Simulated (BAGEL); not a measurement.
# CH6GeS (SMILES C[S][GeH3]): PBE0/6-31G(d) (density fitting with qzvpp-jkfit, spherical functions)

Aim: the energy change on altering one bond length of CH6GeS at PBE0/6-31G* (density fitting with qzvpp-jkfit, spherical functions), from 2 runs. 

The results are computed with BAGEL 1.2.2.

1 further run of the same task is left out (set aside as unsound or not needed).

## 1. The structure to begin with

CH6GeS has 9 atoms, charge 0, and is taken as a singlet. As SMILES, `C[S][GeH3]`. Geometry: relaxed at PBE0-D4/def2-TZVP.

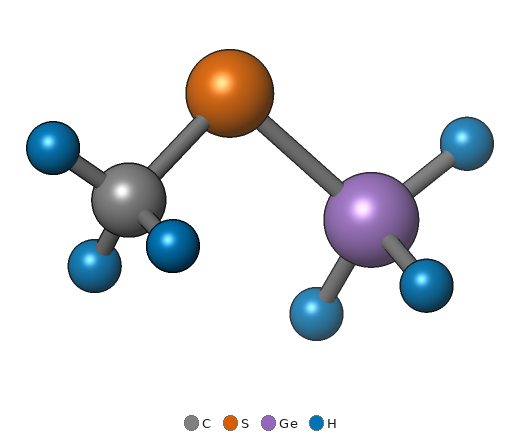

Viewed from a chosen angle; carbon grey, sulfur orange, germanium purple, hydrogen blue.

## 2. A single-point energy at PBE0/6-31G(d) (density fitting with qzvpp-jkfit, spherical functions)

Input file input.json:

```json
{ "bagel" : [

{
  "title" : "molecule",
  "basis" : "6-31gs.json",
  "df_basis" : "qzvpp-jkfit",
  "angstrom" : true,
  "geometry" : [
    { "atom" : "C", "xyz" : [   -0.731400,    1.034600,   -0.884800 ] },
    { "atom" : "S", "xyz" : [    0.995800,    0.493000,   -0.775100 ] },
    { "atom" : "Ge", "xyz" : [    0.793200,   -1.010500,    0.834400 ] },
    { "atom" : "H", "xyz" : [   -1.388400,    0.211200,   -1.166300 ] },
    { "atom" : "H", "xyz" : [   -0.772000,    1.796300,   -1.663400 ] },
    { "atom" : "H", "xyz" : [   -1.069500,    1.475300,    0.053600 ] },
    { "atom" : "H", "xyz" : [    2.192100,   -1.592900,    1.068400 ] },
    { "atom" : "H", "xyz" : [   -0.191300,   -2.112600,    0.401600 ] },
    { "atom" : "H", "xyz" : [    0.260000,   -0.340700,    2.114300 ] }
  ]
},
{
  "title" : "ks",
  "xc_func" : "pbe0"
},
{
  "title" : "print",
  "file" : "orbitals.molden",
  "orbitals" : true
}

]}
```

The basis set 6-31G* is read from a file made from the Basis Set Exchange's data (not shown).

Started as:

```sh
BAGEL_NUM_THREADS=1 BAGEL input.json > input.out
```

The program printed:

```text
* using 1 threads per process

  ===============================================================
  ===============================================================

  *** Geometry ***

  { "atom" : "C", "xyz" : [     -1.382146,      1.955111,     -1.672030 ] },
  { "atom" : "S", "xyz" : [      1.881789,      0.931635,     -1.464727 ] },
  { "atom" : "Ge", "xyz" : [      1.498931,     -1.909568,      1.576787 ] },
  { "atom" : "H", "xyz" : [     -2.623696,      0.399110,     -2.203988 ] },
  { "atom" : "H", "xyz" : [     -1.458869,      3.394515,     -3.143370 ] },
  { "atom" : "H", "xyz" : [     -2.021062,      2.787913,      0.101289 ] },
  { "atom" : "H", "xyz" : [      4.142469,     -3.010145,      2.018983 ] },
  { "atom" : "H", "xyz" : [     -0.361505,     -3.992235,      0.758914 ] },
  { "atom" : "H", "xyz" : [      0.491329,     -0.643830,      3.995448 ] },

  Number of auxiliary basis functions:      577

  Since a DF basis is specified, we compute 2- and 3-index integrals:
    o Being stored without compression. Storage requirement is 0.027 GB

  Number of basis functions:       76
  Number of electrons      :       60

    * METHOD: MOLECULE                             0.36

  *** Kohn-Sham DFT ***

    * Removing 15500 points whose weight is below 1.00e-10
    * Grid points: 118654

  === Nuclear Repulsion ===
   264.1407378115

       - DIIS with orbital gradients will be used.

  === KS iteration (pbe0 / 6-31gs.json) ===
      0      -2419.12719586          0.10894063           0.52
      1      -2142.27920876          0.22852552           0.49
      2      -2263.32051845          0.12844991           0.44
      3      -2378.27567674          0.16803308           0.46
      4      -2508.97379578          0.10867194           0.44
      5      -2515.35919285          0.04146318           0.43
      6      -2515.49975579          0.04080464           0.47
      7      -2515.78105428          0.02350355           0.44
      8      -2516.11918636          0.00911119           0.44
      9      -2516.15449381          0.00162639           0.44
     10      -2516.15583931          0.00025365           0.44
     11      -2516.15587672          0.00005827           0.44
     12      -2516.15587893          0.00001356           0.44
     13      -2516.15587907          0.00000537           0.44
     14      -2516.15587908          0.00000194           0.44
     15      -2516.15587908          0.00000031           0.44
     16      -2516.15587908          0.00000007           0.44
     17      -2516.15587908          0.00000003           0.44
     18      -2516.15587908          0.00000002           0.44
     19      -2516.15587908          0.00000000           0.44
    * SCF iteration converged.

    * Permanent dipole moment:
           (    0.592704,     0.099473,    -0.257870) a.u.

    * METHOD: KS                                   9.57

    * METHOD: PRINT                                0.01

  ===============================================================
```

Wall time 11 s (1 thread of Intel Xeon Platinum 8488C (Sapphire Rapids), shared host); peak memory 0.48 GiB.

## 3. The distorted shape at the same level

Input file dft.json:

```json
{ "bagel" : [

{
  "title" : "molecule",
  "basis" : "6-31gs.json",
  "df_basis" : "qzvpp-jkfit",
  "angstrom" : "true",
  "geometry" : [
    { "atom" : "C", "xyz" : [   -0.402922,    1.446273,   -0.744059 ] },
    { "atom" : "S", "xyz" : [    1.324278,    0.904673,   -0.634359 ] },
    { "atom" : "Ge", "xyz" : [    1.121678,   -0.598827,    0.975141 ] },
    { "atom" : "H", "xyz" : [   -1.388400,    0.211200,   -1.166300 ] },
    { "atom" : "H", "xyz" : [   -0.443522,    2.207973,   -1.522659 ] },
    { "atom" : "H", "xyz" : [   -0.741022,    1.886973,    0.194341 ] },
    { "atom" : "H", "xyz" : [    2.520578,   -1.181227,    1.209141 ] },
    { "atom" : "H", "xyz" : [    0.137178,   -1.700927,    0.542341 ] },
    { "atom" : "H", "xyz" : [    0.588478,    0.070973,    2.255041 ] }
  ]
},
{ "title" : "ks", "xc_func" : "pbe0" },
{ "title" : "print", "file" : "orbitals.molden", "orbitals" : "true" }

]}
```

The basis set 6-31G* is read from a file made from the Basis Set Exchange's data (not shown).

Started as:

```sh
BAGEL_NUM_THREADS=1 BAGEL dft.json > dft.out
```

The program printed:

```text
* using 1 threads per process

  ===============================================================
  ===============================================================

  *** Geometry ***

  { "atom" : "C", "xyz" : [     -0.761412,      2.733060,     -1.406068 ] },
  { "atom" : "S", "xyz" : [      2.502523,      1.709584,     -1.198765 ] },
  { "atom" : "Ge", "xyz" : [      2.119664,     -1.131619,      1.842749 ] },
  { "atom" : "H", "xyz" : [     -2.623696,      0.399110,     -2.203988 ] },
  { "atom" : "H", "xyz" : [     -0.838135,      4.172464,     -2.877408 ] },
  { "atom" : "H", "xyz" : [     -1.400329,      3.565862,      0.367251 ] },
  { "atom" : "H", "xyz" : [      4.763202,     -2.232196,      2.284945 ] },
  { "atom" : "H", "xyz" : [      0.259229,     -3.214286,      1.024876 ] },
  { "atom" : "H", "xyz" : [      1.112062,      0.134120,      4.261410 ] },

  Number of auxiliary basis functions:      577

  Since a DF basis is specified, we compute 2- and 3-index integrals:
    o Being stored without compression. Storage requirement is 0.027 GB

  Number of basis functions:       76
  Number of electrons      :       60

    * METHOD: MOLECULE                             0.37

  *** Kohn-Sham DFT ***

    * Removing 14894 points whose weight is below 1.00e-10
    * Grid points: 119260

  === Nuclear Repulsion ===
   262.2232072209

       - DIIS with orbital gradients will be used.

  === KS iteration (pbe0 / 6-31gs.json) ===
      0      -2419.88086020          0.10839211           0.61
      1      -2144.80319086          0.22362963           0.55
      2      -2264.60162920          0.12853287           0.45
      3      -2377.82499573          0.15993796           0.51
      4      -2510.17775497          0.11363053           0.46
      5      -2514.71990851          0.06529148           0.45
      6      -2515.18025405          0.04306631           0.45
      7      -2515.85351406          0.02104057           0.45
      8      -2516.04018978          0.01082569           0.45
      9      -2516.07986080          0.00171189           0.46
     10      -2516.08157571          0.00033417           0.44
     11      -2516.08164078          0.00009615           0.43
     12      -2516.08164532          0.00001054           0.44
     13      -2516.08164532          0.00001072           0.43
     14      -2516.08164538          0.00000313           0.44
     15      -2516.08164538          0.00000075           0.44
     16      -2516.08164539          0.00000024           0.45
     17      -2516.08164539          0.00000006           0.46
     18      -2516.08164539          0.00000003           0.44
     19      -2516.08164539          0.00000001           0.44
    * SCF iteration converged.

    * Permanent dipole moment:
           (    0.348459,     0.017381,    -0.350637) a.u.

    * METHOD: KS                                   9.87

    * METHOD: PRINT                                0.01

  ===============================================================
```

It took 11 s on 1 thread of Intel Xeon Platinum 8488C (Sapphire Rapids), shared host; peak memory 0.48 GiB.

## 4. What came out

At PBE0/6-31G* (density fitting with qzvpp-jkfit, spherical functions):

| quantity | value |
| --- | --- |
| first shape: total energy | -2516.15588 Eh |
| first shape: dipole moment | 1.66 D |
| first shape: HOMO energy | -6.65 eV |
| first shape: LUMO energy | 0.21 eV |
| first shape: HOMO–LUMO gap | 6.85 eV |
| distorted shape: total energy | -2516.08165 Eh |
| distorted shape: dipole moment | 1.26 D |
| distorted shape: HOMO energy | -6.69 eV |
| distorted shape: LUMO energy | -0.36 eV |
| distorted shape: HOMO–LUMO gap | 6.33 eV |
| energy change with the C1–H4 bond stretched from 1.090 to 1.635 Å | 2.020 eV |

What this shows: With the C1–H4 bond stretched from 1.090 to 1.635 Å the energy rises by 2.02 eV (195 kJ/mol). The first shape isn't relaxed at this level, so the change isn't measured from a minimum.
